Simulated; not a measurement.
# Bands of F-CC-F chair 3 layers along high-symmetry lines in an electric field

F-CC-F chair 3 layers; a = 2.598 Å in the plane. A PBE calculation by the program (a plane-wave cutoff of 420 eV and 24 × 24 × 1 k-points). The field stands at right angles to the layer. Each panel has its zero at its own valence-band top.

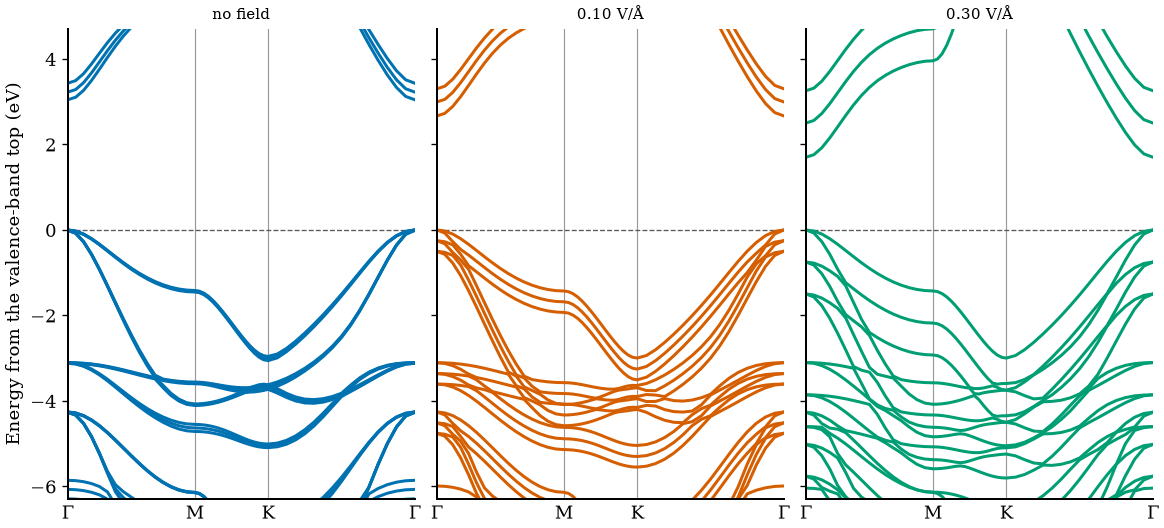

| field | gap on the path (eV) | smallest vertical gap (eV) | valence top | conduction bottom |
| --- | --- | --- | --- | --- |
| no field | 3.04 | 3.04 | Γ | Γ |
| 0.10 V/Å | 2.67 | 2.67 | Γ | Γ |
| 0.30 V/Å | 1.70 | 1.70 | Γ | Γ |

The gap on this path is largest with no field, 3.04 eV, and smallest with 0.30 V/Å, 1.70 eV. PBE as a rule gives too small a gap, so the measured one is probably larger.

Run times and hardware (PBE-D3(BJ), CF, 12 atoms, k-mesh 24×24×1, cutoff 420 eV), all on 4 threads of Intel Xeon at 2.50GHz (Skylake/Cascade Lake), shared host:

| run | runs | wall time |
| --- | --- | --- |
| SCF, bands and DOS | 1 | 47 s |
| SCF and bands | 2 | 50 to 51 s each |
